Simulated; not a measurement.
# Calculations on ZnH3SOCl

Part 1: Relaxation

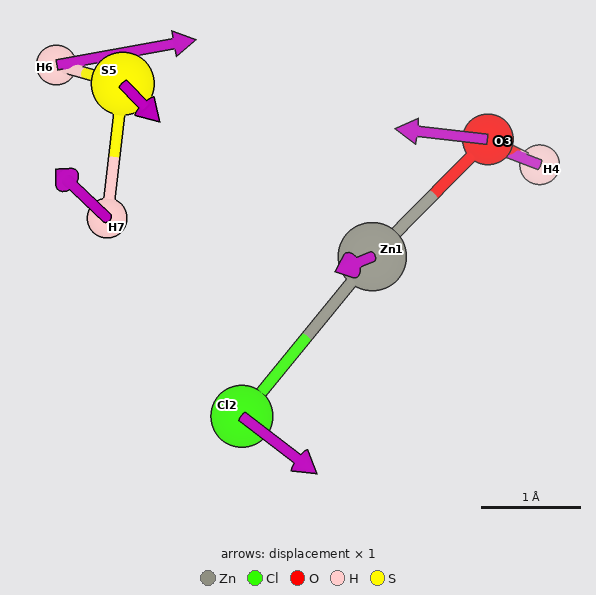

A relaxation of ZnH3SOCl. The starting structure is drawn; purple arrows show the displacements, at their true length. The two geometries are superimposed by the best rigid fit.

A ball-and-stick model, seen at a tilt.

The run was meant to prepare an end point of a later path (reaction) calculation, from a guessed geometry; whether the relaxed structure still is that end point isn't judged here.

The calculation used RKS PBE0/def2-SVPD. Set-up: no spin polarisation; force threshold 0.03 eV/Å; at most 50 steps.

Question: Which element moves most?

Answer: Hydrogen: up to 1.46 Å, against 1.01 Å for chlorine.

Question: Describe the change and its energy.

Answer: H6 moves most after the best rigid fit: 1.46 Å. By element the largest moves are H 1.46 Å, Cl 1.01 Å, O 0.97 Å, S 0.57 Å, Zn 0.54 Å. Among the contacts that change: Zn1–S5 3.461 → 2.565 Å, Zn1–Cl2 2.211 → 2.152 Å, Zn1–O3 1.781 → 1.820 Å, S5–H7 1.381 → 1.352 Å. New bonds form, among them: Zn1–S5 (3.46 → 2.56 Å). Among the angles between lasting bonds that change: Cl2–Zn1–O3 174.7° → 158.6°. After 19 accepted moves (21 points after the start) the energy has fallen by 0.402 eV. The largest force component goes from 0.95 to 0.017 eV/Å. The line search rejected the trial steps at points 9, 15 of the run, counted from 0. The forces were under the threshold at step 10 (counted from 0), but the run went on from there.

Limits of the set-up: the start holds two separate molecules, 2.6 Å apart at their closest, whose relative position is a soft coordinate and is computed without a dispersion correction.

Part 2: Relaxation

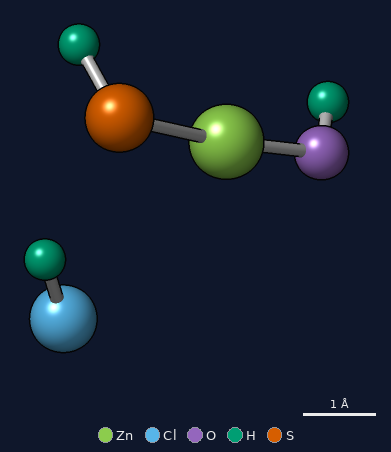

ZnH₃SOCl, before the relaxation. Style: ball-and-stick. Shown at a tilt.

The run was meant to prepare an end point of a later path (reaction) calculation, from a guessed geometry; whether the relaxed structure still is that end point isn't judged here.

Level of theory: RKS PBE0/def2-SVPD.

Input file:
```yaml
crystal:
  periodic: [false, false, false]
  atoms:
    - { symbol: Zn, position_ang: [-0.932014, -0.128815, -0.590675] }
    - { symbol: Cl, position_ang: [0.186792, -0.159559, 2.662486] }
    - { symbol: O, position_ang: [0.496509, -0.025493, -1.6585] }
    - { symbol: H, position_ang: [0.682904, -0.794311, -2.203053] }
    - { symbol: S, position_ang: [-2.879048, -0.165308, 0.538967] }
    - { symbol: H, position_ang: [-3.021558, -1.494174, 0.329802] }
    - { symbol: H, position_ang: [-1.133084, -0.22214, 2.455073] }
basis:
  gaussian: { orbitals: def2-SVPD }
hamiltonian:
  xc: pbe0
relax:
  f_tol: 0.03
  max_steps: 50
```

Command:
```bash
dft run input.yaml --threads 4 --pin off --max-ram 5120MiB --backend cpu --events-out ev --progress --plain --runs-dir out
```

What does the optimiser find from here?

Answer. The largest move after the best rigid fit is that of O3, 0.50 Å. By element the largest moves are O 0.50 Å, H 0.44 Å, Cl 0.40 Å, Zn 0.28 Å, S 0.03 Å. Near-neighbour distances that change, for instance: Zn1–Cl2 3.440 → 2.805 Å, Zn1–S5 2.251 → 2.224 Å, Cl2–H7 1.338 → 1.323 Å. Over 11 accepted moves (16 points after the start) the energy falls by 0.112 eV. The largest force component goes from 0.94 to 0.021 eV/Å. The line search rejected the trial steps at points 2, 5, 8, 12, 15 of the run, counted from 0.

Final geometry:

```xyz
7

Zn   -0.8320   -0.2727   -0.3672
Cl    0.1069   -0.1709    2.2743
O     0.6676   -0.3634   -1.3391
H     0.5689   -0.3797   -2.2944
S    -2.8561   -0.1512    0.5465
H    -3.0415   -1.4921    0.5255
H    -1.2133   -0.1598    2.1884
```

After the run, drawn alike:

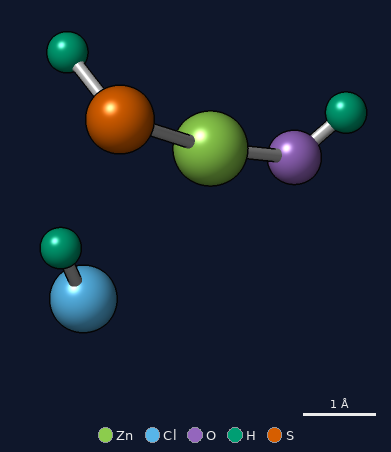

Limits of the set-up: the start holds two separate molecules, 2.6 Å apart at their closest, whose relative position is a soft coordinate and is computed without a dispersion correction.

Part 3: Path

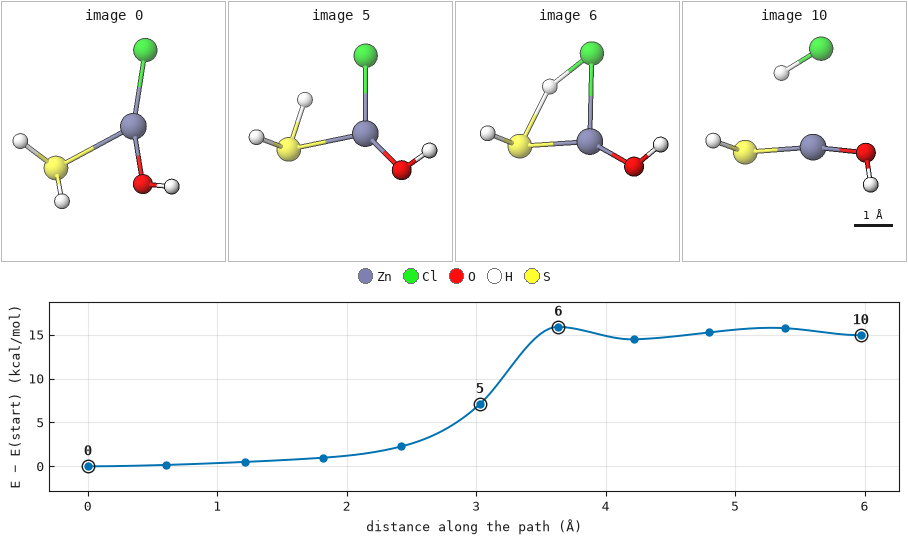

A nudged-elastic-band calculation for ZnH3SOCl. Images are numbered from 0 (start) to 10 (end). Style: ball-and-stick. Shown at a tilt.

The calculation used an electronic-structure code, RKS PBE0/def2-SVPD. Set-up: 9 movable images; climbing image; force threshold 0.05 eV/Å; iteration limit 60; starting path through a guess of the saddle point.

Q: Read off the barrier and say what moves.

A: The path has more than one stage, and so few images may leave a stage unresolved. Breaking: H–S (1.35 → 2.32 Å), Cl–Zn (2.15 → 2.81 Å). Forming: Cl–H (4.12 → 1.32 Å). The highest point, image 6, lies 15.9 kcal/mol above the start and 1.0 kcal/mol above the end; the end is at +14.9 kcal/mol relative to the start. The profile has 2 maxima (images 6, 9) with a dip at image 7 (+14.5 kcal/mol), so the process runs in steps. The band converged in 25 iterations. The largest component of the band force went from 14 to 0.046 eV/Å. The climbing image converged on the top of the path. Its vibrational analysis gives one imaginary mode (283i cm⁻¹), as a transition state must have.

Cost: 7.6 min on 4 threads of Arm Neoverse V2, on a shared host, peak memory 0.36 GiB.
